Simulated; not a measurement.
# Calibrating r2SCAN-D4/def2-TZVPP on N-containing molecules

The dipole moment in D of 8 N-containing molecules: x at r2SCAN-D4/def2-TZVPP, y as measured (NIST CCCBDB). Shapes, held fixed at every level: PBE0-D4/def2-TZVP. Programs: an electronic-structure code.

| molecule | x (D) | y (D) |
| --- | --- | --- |
| CH5N (methylamine) | 1.28 | 1.31 |
| C2F3N (cyanotrifluoromethane) | 1.49 | 1.33 |
| C3H3NO (oxazole) | 1.57 | 1.50 |
| NH3 (ammonia) | 1.59 | 1.47 |
| HCN (hydrogen cyanide) | 3.02 | 2.98 |
| HNC (hydrogen isocyanide) | 3.14 | 3.05 |
| C3H2N2 (malononitrile) | 3.88 | ? |
| C2H3N (acetonitrile) | 4.05 | 3.92 |

Problem. Fit y = c + s·x to the known rows and predict y for C3H2N2.

Solution. 
1. Means of the 7 rows: x = 2.3057, y = 2.223.
2. Σ(Δx)² = 7.0198, Σ(Δx·Δy) = 6.9265, so the slope is 6.9265/7.0198 = 0.98671.
3. Intercept: 2.223 − (0.98671) × 2.3057 = -0.052. The largest residual of the fit is 0.099.
4. C3H2N2: -0.052 + 0.98671 × 3.88 = 3.78 D.

The measured value is 3.73 D, so the prediction is off by +0.05 D, within the largest residual. Uncorrected, r2SCAN-D4/def2-TZVPP misses C3H2N2 by +0.15 D, and the other rows by 0.09 on average. With references in doubt, neither the misses nor the line can be laid on the level alone. Left out in turn, the other rows are missed by 0.06 D on average. The tabulated value of C2F3N is in doubt (older tables, estimates, or at odds with other calculations) and kept here.

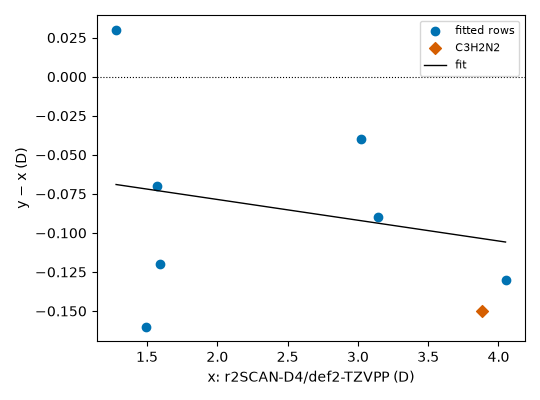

The correction y − x against x, with the fitted line and the withheld molecule.

Time and hardware: 8 timed runs behind this (r2SCAN-D4/def2-TZVPP single point; inputs of 3 to 8 atoms) took 0.55 to 5.5 s of wall time each (median 1.7 s), on 2 to 4 threads of various AMD EPYC, Arm Neoverse and Intel Xeon processors (where recorded). Some hosts were shared, so the times are rough. The program was a development build.
